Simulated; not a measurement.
## Simulated STM of W(110)-(rectangular two-atom cell)-Na, hollow site

What would an STM show on W(110)-(rectangular two-atom cell)-Na, hollow site at several biases?

Main program and level: unnamed code; plane-wave DFT, LDA, built-in PAW, in the first sound run; inputs show where later runs differ.

## Step 1: Set-up

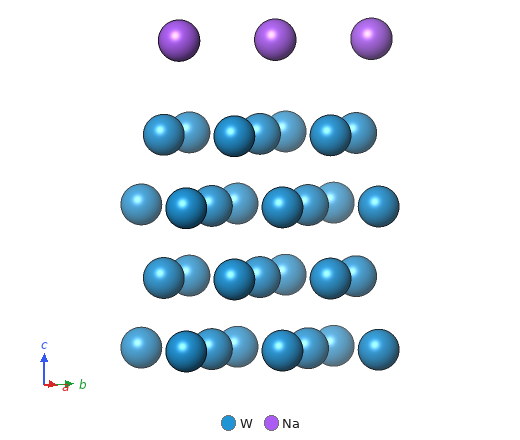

Start, viewed from the side, with the c axis up; tungsten blue, sodium purple. 1×2×1 cells are drawn. Some periodic images of atoms are drawn too.

The cell holds 9 atoms: 8 W and 1 Na. Its edges and angles: a = 4.469 Å, b = 3.160 Å, c = 26.683 Å, α = 90.0°, β = 90.0°, γ = 90.0°. Vacuum lies along c.

## Step 2: Relaxing the slab

The structure is relaxed first, because levels and dipoles at a surface follow the positions of the outer atoms.

The input, input.yaml:

```yaml
crystal:
  lattice:
    - [4.4689148571, 0.0, 0.0]
    - [0.0, 3.16, 0.0]
    - [0.0, 0.0, 26.683316124]
  atoms:
    - { symbol: W, position: [0.0, 0.0, 0.3185511111] }
    - { symbol: W, position: [0.5, 0.5, 0.3185511111] }
    - { symbol: W, position: [0.0, 0.5, 0.4022909813] }
    - { symbol: W, position: [0.5, 0.0, 0.4022909813] }
    - { symbol: W, position: [0.0, 0.0, 0.4860308515] }
    - { symbol: W, position: [0.5, 0.5, 0.4860308515] }
    - { symbol: W, position: [0.0, 0.5, 0.5697707217] }
    - { symbol: W, position: [0.5, 0.0, 0.5697707217] }
    - { symbol: Na, position: [0.84, 0.0, 0.6814488889] }
kpoints:
  mp_grid: { grid: [6, 9, 1] }
hamiltonian:
  xc: lda
scf:
  occupations: { method: fermi_dirac, width: 0.1 }
  convergence: { dr2_threshold: 1.0e-08 }
efield:
  axis: 3
  dipole_correction: true
  ramp_position: 0.97
  ramp_width: 0.06
relax:
  f_tol: 0.015
  max_steps: 90
  constraints: [{ sites: [0, 1, 2, 3] }]
output:
  write_potential: true
  write_density: true
  volumetric_format: npy
```

Launch:

```console
dft run input.yaml --threads 4 --pin off --max-ram 6144MiB --backend cpu --events-out ev --progress --plain --runs-dir out
```

Numbers of over 12 decimals in the logs are rounded to 6 here.

The program printed:

```text
Engine: dft, x86_64-unknown-linux-gnu
Pseudopotentials: kind: paw
Pseudopotential: W, paw, valence charge 14, recommended cutoff 420 eV (normal), W.paw
Pseudopotential: Na, paw, valence charge 9, recommended cutoff 420 eV (normal), Na.paw
Functional definition: SPW92
  exchange = slater_x
  correlation = pw_c
Crystal: 9 atoms, lattice volume = 376.816 Å³
Basis set: ecut = 420 eV, 7381 PW (Γ)
Bands: 73, of which v1, the nominal top of the filled ones, is band 61 counted from 1 (60 counted from 0)
Symmetry: 2 space group operations
Space group: Pm (ITA 6), of the structure as read, at distance tolerance 7.2e-5 Å
k-points: 20 of 54 (time reversal used)
Non-local potential: W, projectors of the file, l = 0: 3, l = 1: 2, l = 2: 2, l = 3: 1
Non-local potential: Na, projectors of the file, l = 0: 3, l = 1: 2, l = 2: 1
PAW form: soft (Blöchl's): semilocal exchange-correlation on the pseudo side does not see the compensation charge
PAW frozen core: W, regenerated for the run's functional, and the local potential with it (the file was generated under x = pbe(κ = 0.804, μ = 0.219515), c = pbe(β = 0.066725))
PAW frozen core: Na, regenerated for the run's functional, and the local potential with it (the file was generated under x = pbe(κ = 0.804, μ = 0.219515), c = pbe(β = 0.066725))
PAW one-centre angular grid: W, 590 points (default); XC on 64 Gauss nodes
PAW one-centre angular grid: Na, 110 points (default); XC on 64 Gauss nodes
Initial density: superposition of atomic densities (neutral atoms: chi_scale 0, normalization atom), corrected by the library's trained network
Initial wavefunctions: pseudopotential atomic-orbital guess
Functional: x = slater, c = lda
SCF iter   1: F=—  HF=-82499.545254 eV  |F-HF|=—  |Δ(HF+E_count)|=         —  Δρ=9.93e-3  dr2=4.86e0  ethr=1.77e-3  p=0.182 e·Å  D=8.74e-2 V/Å  ΔV_dip=-2.33 eV  dr2_dipole=4.26e-3  V_vac-E_F(+/−)=3.13/5.46 eV  ⟨swp⟩=9.0  Hψ=6892  notcnv=0
efield: sawtooth ramp at fractional position 0.9700 (set: `efield.ramp_position`, or a place that a band, a saddle search or an elastic batch's reference lends), width 0.0600; the density the first Hamiltonian is built on has a dipole p = 0.182 e·Å; the dipole correction subtracts the counter field D = 8.74e-2 V/Å, which shifts the + side's vacuum level by -2.33 eV against the − side's; the planar-averaged density in the ramp window peaks in size at 2.4e-5 e/Å³
preconditioner: auto → LDOS  [metal: Δε(μ)=0.019 eV  Ē_g=4.552 eV  σ=0.100 eV  W_gap=0.05  n_scr=66 (ndim 8)  ℏωp=13.4 eV  f_vac=0.537  D(μ)=7.24/eV (n_scr^D=36)  β→1.0]
SCF iter   2: F=—  HF=-82499.358582 eV  |F-HF|=—  |Δ(HF+E_count)|=   1.87e-1  Δρ=3.84e-3  dr2=2.83e-1  ethr=1.77e-3  p=0.182 e·Å  D=8.76e-2 V/Å  ΔV_dip=-2.34 eV  dr2_dipole=2.53e-4  V_vac-E_F(+/−)=2.89/5.23 eV  ⟨swp⟩=2.8  Hψ=1977  notcnv=0
SCF iter   3: F=—  HF=-82499.341032 eV  |F-HF|=—  |Δ(HF+E_count)|=   1.76e-2  Δρ=9.92e-4  dr2=1.32e-2  ethr=2.34e-4  p=0.181 e·Å  D=8.69e-2 V/Å  ΔV_dip=-2.32 eV  dr2_dipole=1.48e-3  V_vac-E_F(+/−)=2.88/5.20 eV  ⟨swp⟩=2.0  Hψ=2163  notcnv=0
SCF iter   4: F=—  HF=-82499.339219 eV  |F-HF|=—  |Δ(HF+E_count)|=   1.81e-3  Δρ=3.37e-4  dr2=1.77e-3  ethr=1.09e-5  p=0.183 e·Å  D=8.78e-2 V/Å  ΔV_dip=-2.34 eV  dr2_dipole=1.49e-4  V_vac-E_F(+/−)=2.86/5.20 eV  ⟨swp⟩=3.2  Hψ=2604  notcnv=0
SCF iter   5: F=—  HF=-82499.338997 eV  |F-HF|=—  |Δ(HF+E_count)|=   2.22e-4  Δρ=9.69e-5  dr2=1.13e-4  ethr=1.46e-6  p=0.184 e·Å  D=8.82e-2 V/Å  ΔV_dip=-2.35 eV  dr2_dipole=8.40e-6  V_vac-E_F(+/−)=2.84/5.19 eV  ⟨swp⟩=3.1  Hψ=2228  notcnv=0
SCF iter   6: F=—  HF=-82499.339002 eV  |F-HF|=—  |Δ(HF+E_count)|=   4.39e-6  Δρ=3.45e-5  dr2=2.59e-5  ethr=9.34e-8  p=0.185 e·Å  D=8.87e-2 V/Å  ΔV_dip=-2.37 eV  dr2_dipole=2.90e-7  V_vac-E_F(+/−)=2.82/5.18 eV  ⟨swp⟩=2.0  Hψ=1997  notcnv=0
SCF iter   7: F=—  HF=-82499.339004 eV  |F-HF|=—  |Δ(HF+E_count)|=   1.82e-6  Δρ=2.14e-5  dr2=8.51e-6  ethr=2.14e-8  p=0.185 e·Å  D=8.91e-2 V/Å  ΔV_dip=-2.38 eV  dr2_dipole=4.68e-9  V_vac-E_F(+/−)=2.81/5.18 eV  ⟨swp⟩=2.2  Hψ=2108  notcnv=0
SCF iter   8: F=—  HF=-82499.338981 eV  |F-HF|=—  |Δ(HF+E_count)|=   2.24e-5  Δρ=8.47e-6  dr2=1.26e-6  ethr=7.03e-9  p=0.186 e·Å  D=8.93e-2 V/Å  ΔV_dip=-2.38 eV  dr2_dipole=4.80e-10  V_vac-E_F(+/−)=2.80/5.18 eV  ⟨swp⟩=2.6  Hψ=2541  notcnv=0
SCF iter   9: F=—  HF=-82499.338981 eV  |F-HF|=—  |Δ(HF+E_count)|=   3.48e-8  Δρ=3.40e-6  dr2=1.07e-7  ethr=1.04e-9  p=0.186 e·Å  D=8.94e-2 V/Å  ΔV_dip=-2.39 eV  dr2_dipole=4.50e-9  V_vac-E_F(+/−)=2.80/5.18 eV  ⟨swp⟩=2.7  Hψ=2392  notcnv=0
SCF iter  10: F=—  HF=-82499.338981 eV  |F-HF|=—  |Δ(HF+E_count)|=   3.85e-8  Δρ=1.06e-6  dr2=1.02e-8  ethr=8.86e-11  p=0.186 e·Å  D=8.94e-2 V/Å  ΔV_dip=-2.39 eV  dr2_dipole=1.72e-10  V_vac-E_F(+/−)=2.80/5.18 eV  ⟨swp⟩=2.6  Hψ=2530  notcnv=0
SCF iter  11: F=-82499.338981 eV  HF=-82499.338981 eV  |F-HF|=3.93e-10  |Δ(HF+E_count)|=   1.80e-9  Δρ=4.77e-7  dr2=2.53e-9  ethr=8.26e-12  p=0.186 e·Å  D=8.94e-2 V/Å  ΔV_dip=-2.39 eV  dr2_dipole=5.63e-11  V_vac-E_F(+/−)=2.80/5.18 eV  ⟨swp⟩=11.2  Hψ=10624  notcnv=0
SCF 1 converged in 11 iterations: F = -82499.338981 eV  dr2 = 2.53e-9
  greatest PAW one-centre occupation: 1.000 electrons in one spin orbital (limit 2), on the W atom at site 6 (counted from 0), in its partial waves of l = 0
relax step   1: F+E_penalty+E_count = -82499.33898118 eV  Δ(F+E_penalty+E_count) = +0.000e0 eV  max|allowed force component| = 5.971e-1 eV/Å  Δτ_max = 0.0000 Å  (11 SCF iters, accepted)
Initial density: handed on by an earlier stage of this run
Initial wavefunctions: those handed on with the density
iter 1 solved again at ethr=7.22e-4 eV; its pass at ethr=3.10e-3 eV (dr2=8.73e-1 eV) is discarded
SCF iter   1: F=—  HF=-82499.507969 eV  |F-HF|=—  |Δ(HF+E_count)|=         —  Δρ=7.22e-3  dr2=9.10e-1  ethr=7.22e-4  p=0.186 e·Å  D=8.94e-2 V/Å  ΔV_dip=-2.39 eV  dr2_dipole=1.35e-2  V_vac-E_F(+/−)=2.82/5.20 eV  ⟨swp⟩=1.8  Hψ=5384  notcnv=0
efield: sawtooth ramp at fractional position 0.9700 (set: `efield.ramp_position`, or a place that a band, a saddle search or an elastic batch's reference lends), width 0.0600; the density the first Hamiltonian is built on has a dipole p = 0.186 e·Å; the dipole correction subtracts the counter field D = 8.94e-2 V/Å, which shifts the + side's vacuum level by -2.39 eV against the − side's; the planar-averaged density in the ramp window peaks in size at 5.6e-6 e/Å³
preconditioner: auto → LDOS  [metal: Δε(μ)=0.010 eV  Ē_g=4.632 eV  σ=0.100 eV  W_gap=0.03  n_scr=66 (ndim 8)  ℏωp=13.4 eV  f_vac=0.540  D(μ)=7.25/eV (n_scr^D=36)  β→1.0]
[...]
SCF iter   9: F=—  HF=-82499.524900 eV  |F-HF|=—  |Δ(HF+E_count)|=   7.32e-9  Δρ=1.00e-6  dr2=1.29e-8  ethr=8.26e-12  p=0.201 e·Å  D=9.64e-2 V/Å  ΔV_dip=-2.57 eV  dr2_dipole=3.68e-10  V_vac-E_F(+/−)=2.61/5.19 eV  ⟨swp⟩=11.8  Hψ=10919  notcnv=0
SCF iter  10: F=-82499.524900 eV  HF=-82499.524900 eV  |F-HF|=6.55e-10  |Δ(HF+E_count)|=   1.59e-9  Δρ=3.43e-7  dr2=1.53e-9  ethr=8.26e-12  p=0.201 e·Å  D=9.64e-2 V/Å  ΔV_dip=-2.57 eV  dr2_dipole=6.27e-11  V_vac-E_F(+/−)=2.61/5.19 eV  ⟨swp⟩=10.8  Hψ=10221  notcnv=0
SCF 3 converged in 10 iterations: F = -82499.524900 eV  dr2 = 1.53e-9
relax step   3: F+E_penalty+E_count = -82499.52489987 eV  Δ(F+E_penalty+E_count) = -1.067e-1 eV  max|allowed force component| = 2.412e-1 eV/Å  Δτ_max = 0.1927 Å  (10 SCF iters, accepted)
[...]
relax step   4: F+E_penalty+E_count = -82499.54609386 eV  Δ(F+E_penalty+E_count) = -2.119e-2 eV  max|allowed force component| = 1.944e-1 eV/Å  Δτ_max = 0.1290 Å  (9 SCF iters, accepted)
[...]
relax step   5: F+E_penalty+E_count = -82499.56876980 eV  Δ(F+E_penalty+E_count) = -2.268e-2 eV  max|allowed force component| = 1.041e-1 eV/Å  Δτ_max = 0.2000 Å  (9 SCF iters, accepted)
[...]
relax step   6: F+E_penalty+E_count = -82499.57908457 eV  Δ(F+E_penalty+E_count) = -1.031e-2 eV  max|allowed force component| = 3.238e-2 eV/Å  Δτ_max = 0.1921 Å  (9 SCF iters, accepted)
[...]
relax step   7: F+E_penalty+E_count = -82499.58033568 eV  Δ(F+E_penalty+E_count) = -1.251e-3 eV  max|allowed force component| = 3.573e-2 eV/Å  Δτ_max = 0.1138 Å  (9 SCF iters, accepted)
[...]
relax step   8: F+E_penalty+E_count = -82499.58056083 eV  Δ(F+E_penalty+E_count) = -2.252e-4 eV  max|allowed force component| = 1.742e-2 eV/Å  Δτ_max = 0.0141 Å  (7 SCF iters, accepted)
SCF iter   1: F=—  HF=-82499.580685 eV  |F-HF|=—  |Δ(HF+E_count)|=         —  Δρ=2.16e-4  dr2=9.72e-5  ethr=7.88e-7  p=0.213 e·Å  D=1.02e-1 V/Å  ΔV_dip=-2.73 eV  dr2_dipole=6.09e-7  V_vac-E_F(+/−)=2.45/5.18 eV  ⟨swp⟩=3.4  Hψ=2750  notcnv=0
efield: sawtooth ramp at fractional position 0.9700 (set: `efield.ramp_position`, or a place that a band, a saddle search or an elastic batch's reference lends), width 0.0600; the density the first Hamiltonian is built on has a dipole p = 0.213 e·Å; the dipole correction subtracts the counter field D = 1.02e-1 V/Å, which shifts the + side's vacuum level by -2.73 eV against the − side's; the planar-averaged density in the ramp window peaks in size at 5.4e-6 e/Å³
preconditioner: auto → LDOS  [metal: Δε(μ)=0.013 eV  Ē_g=4.608 eV  σ=0.100 eV  W_gap=0.03  n_scr=66 (ndim 8)  ℏωp=13.4 eV  f_vac=0.551  D(μ)=6.66/eV (n_scr^D=32)  β→1.0]
SCF iter   2: F=—  HF=-82499.580664 eV  |F-HF|=—  |Δ(HF+E_count)|=   2.05e-5  Δρ=6.30e-5  dr2=2.37e-5  ethr=8.03e-8  p=0.213 e·Å  D=1.02e-1 V/Å  ΔV_dip=-2.73 eV  dr2_dipole=2.10e-7  V_vac-E_F(+/−)=2.45/5.18 eV  ⟨swp⟩=2.9  Hψ=2852  notcnv=0
SCF iter   3: F=—  HF=-82499.580651 eV  |F-HF|=—  |Δ(HF+E_count)|=   1.27e-5  Δρ=2.25e-5  dr2=4.41e-6  ethr=1.96e-8  p=0.213 e·Å  D=1.02e-1 V/Å  ΔV_dip=-2.73 eV  dr2_dipole=6.88e-9  V_vac-E_F(+/−)=2.45/5.18 eV  ⟨swp⟩=2.8  Hψ=2601  notcnv=0
SCF iter   4: F=—  HF=-82499.580633 eV  |F-HF|=—  |Δ(HF+E_count)|=   1.88e-5  Δρ=5.63e-6  dr2=1.38e-7  ethr=3.64e-9  p=0.213 e·Å  D=1.02e-1 V/Å  ΔV_dip=-2.73 eV  dr2_dipole=6.42e-11  V_vac-E_F(+/−)=2.45/5.18 eV  ⟨swp⟩=3.0  Hψ=2337  notcnv=0
SCF iter   5: F=-82499.580633 eV  HF=-82499.580633 eV  |F-HF|=1.70e-9  |Δ(HF+E_count)|=   4.21e-8  Δρ=1.43e-6  dr2=8.63e-9  ethr=8.26e-12  p=0.213 e·Å  D=1.02e-1 V/Å  ΔV_dip=-2.73 eV  dr2_dipole=1.64e-11  V_vac-E_F(+/−)=2.45/5.18 eV  ⟨swp⟩=9.8  Hψ=12654  notcnv=0
SCF 9 converged in 5 iterations: F = -82499.580633 eV  dr2 = 8.63e-9
relax step   9: F+E_penalty+E_count = -82499.58063259 eV  Δ(F+E_penalty+E_count) = -7.175e-5 eV  max|allowed force component| = 4.521e-4 eV/Å  Δτ_max = 0.0048 Å  (5 SCF iters, accepted)
NSCF: frozen V_eff on 20 k-points
the band table was solved once a step of the walk had ended and its energy, with any forces and stress, was formed, with the checks that follow a solve (6799 applications of the Hamiltonian). They found nothing against the state; the energy, forces and stress were not computed again (output.eigenvalues in the input reference)
WARN: The output density's exchange-correlation potential varies sharply where the density is thin. Do not read a vacuum level from v_tot or v_xc, or from such a field of the output density. On a cell that repeats whose density bears no net charge and no dipole along the vacuum's axis use v_es (v_loc + v_h of the components); under efield.dipole_correction with no amplitude use v_es + v_field, which holds any externa [...]
SCF converged after 5 iterations
Free energy (F): -82499.580633 eV
Harris-Foulkes:  -82499.580633 eV  (|F-HF|=1.70e-9)
Internal energy: -82499.363622 eV  (E = F + TS)
E sigma→0 (E₀):  -82499.472127 eV
Entropy (-TS):   -0.217011 eV (-24.112 meV/atom)
Fermi energy:    5.539703 eV
Dipole field:    D = 0.102387 V/Å  (p = 0.213213 e·Å, saw-weighted, corrected)
Work function:   Φ+ = 2.4476 eV   Φ− = 5.1797 eV
Levels:          The Fermi level and band energies are counted from a zero that moves with the ramp; work functions are not
--- Per-component energies (eV) ---
  E_band       = -2750.399268
  E_kinetic    = 3715.204398
  E_local      = -173676.764434  (includes V_loc(G=0)·N_el)
  E_nonlocal   = 173.072037
  E_hartree    = 85028.992728
  E_xc         = -2151.022321
  E_vxc        = -1951.646209  (∫ρ·V_xc dr)
  E_paw        = -66722.125522  (= ΣΔE_a)
  E_vpaw       = -1081.830960  (= ΣTr[D̂ρ^β])
  E_aug_tail   = -0.000509  (compensation charges beyond the density's cutoff)
  E_efield     = 0.010915  (sawtooth field / dipole correction)
  E_vefield    = 13.585119  (∫n·V_field dr)
  E_ewald      = 71130.862973
  E_core_change = 2.406113  (= ΣΔE_core)
  E_smearing   = -0.217011  (= −TS)
  E_closure    = -0.000000  (closes the sum)
  Σ components = -82499.580633   (vs F -82499.580633, Δ=0.00e0)
--- Forces (eV/Å), atoms counted from 1 ---
  atom   1  W     -0.00000494     0.00000000     0.90766207
  atom   2  W     -0.00001233     0.00000000     0.93118399
  atom   3  W     -0.00028700     0.00000000    -0.94731979
  atom   4  W     -0.00037126     0.00000000    -0.89096670
  atom   5  W      0.00007628     0.00000000     0.00011336
  atom   6  W     -0.00015164     0.00000000    -0.00022181
  atom   7  W      0.00035006     0.00000000    -0.00009500
  atom   8  W      0.00045214     0.00000000     0.00001683
  atom   9  Na    -0.00003556     0.00000000    -0.00000482
  max |Σ_I F_I| component: 3.68e-4 eV/Å
--- Band table (eV; the first three rows and the last of 20) ---
  k-point 0: bands = [... 57 lower, 4.7294, 5.5089, 5.9490, 6.0752, 6.2783, 6.3145, 6.6199, 6.6305, ... 8 higher]
  k-point 1: bands = [... 57 lower, 4.8721, 5.3084, 5.5035, 5.9796, 6.0239, 6.6830, 6.7364, 6.9961, ... 8 higher]
  k-point 2: bands = [... 57 lower, 4.5880, 4.7342, 5.5962, 5.6493, 6.0392, 6.0857, 6.2623, 6.5754, ... 8 higher]
  k-point 19: bands = [... 57 lower, 5.8889, 6.0389, 6.0863, 6.9890, 7.1224, 7.3479, 7.4663, 7.5365, ... 8 higher]
--- Relaxed structure (9 steps of the walk, 9 accepted, 0 SCFs on fresh bases) ---
  F+E_penalty+E_count = -82499.58063259 eV   max|allowed force component| = 4.521e-4 eV/Å
  atoms:
    - { symbol: W, position: [0.0, 0.0, 0.318551] }
    - { symbol: W, position: [0.500000, 0.500000, 0.318551] }
    - { symbol: W, position: [0.0, 0.500000, 0.4022909813] }
    - { symbol: W, position: [0.500000, 0.0, 0.4022909813] }
    - { symbol: W, position: [-2.1980852477121506e-5, 0.0, 0.484465] }
    - { symbol: W, position: [0.499978, 0.500000, 0.484790] }
    - { symbol: W, position: [-4.5397427496773745e-5, 0.500000, 0.564044] }
    - { symbol: W, position: [0.499952, 0.0, 0.566163] }
    - { symbol: Na, position: [0.999983, 0.0, 0.662159] }
```

It took 1.9 min on 4 threads of Intel Xeon Platinum 8175M at 2.50GHz (Skylake/Cascade Lake), shared host; peak memory 1.1 GiB; 6.9 min of CPU time.

Step by step:

```csv
step,energy less that of the first step (eV),largest force component (eV/Å)
1,0.0000,0.5971
2,-0.0792,0.8993
3,-0.1859,0.2412
4,-0.2071,0.1944
5,-0.2298,0.1041
6,-0.2401,0.0324
7,-0.2414,0.0357
8,-0.2416,0.0174
9,-0.2417,0.0005
```

Forces are held to the 2 operations that the run works with; a distortion that breaks them can't arise in this run.

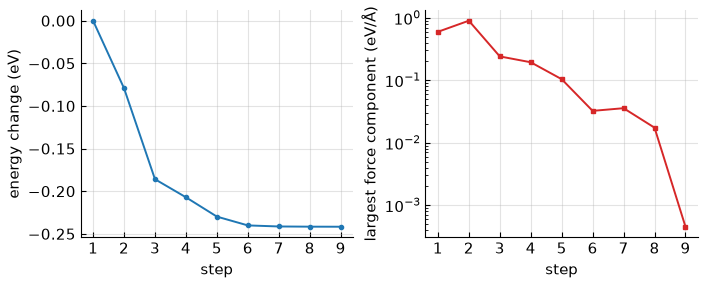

Energy and largest force along the relaxation.

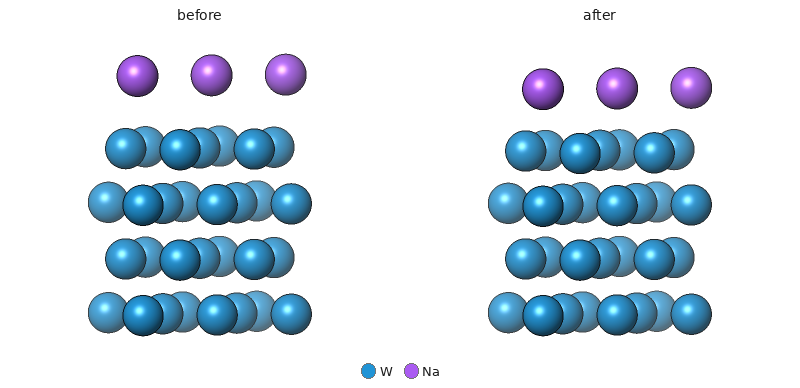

Before and after, at one scale.

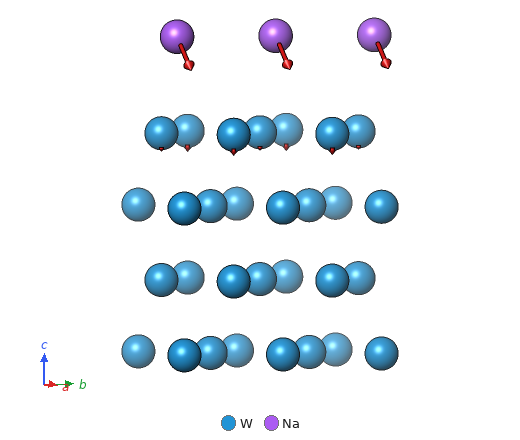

Displacements in the relaxation, exaggerated; the longest in the cell stands for 0.88 Å. 1×2×1 cells are drawn. Some periodic images of atoms are drawn too.

The atoms that moved most (Å):

```csv
atom,dx,dy,dz,length
Na9,0.715,0.000,-0.515,0.881
W7,0.000,0.000,-0.153,0.153
W8,0.000,0.000,-0.096,0.096
W5,0.000,0.000,-0.042,0.042
W6,0.000,0.000,-0.033,0.033
```

This step gave:

- energy at zero smearing: -82499.4721 eV
- work function, upper face: 2.448 eV
- work function, lower face: 5.180 eV
- dipole along the normal: 0.2132 e·Å
- step between the vacuum levels: -2.732 eV

The relaxation took 9 steps and lowered the energy by 0.24 eV; the largest force on the free atoms ends at 4.5e-4 eV/Å.

The work function of the upper face is 2.45 eV.

(Part 1 of 2 ends here.)

[Logs are printed without paths, hosts, clocks, repeated set-up lines and the standing remarks that a program may print on its own settings, such as how far it seeks lower states.]

[Hosts, paths, dates, database ids (printed as entryN), source tags and the programs' standing remarks are cut or masked in the printed files.]
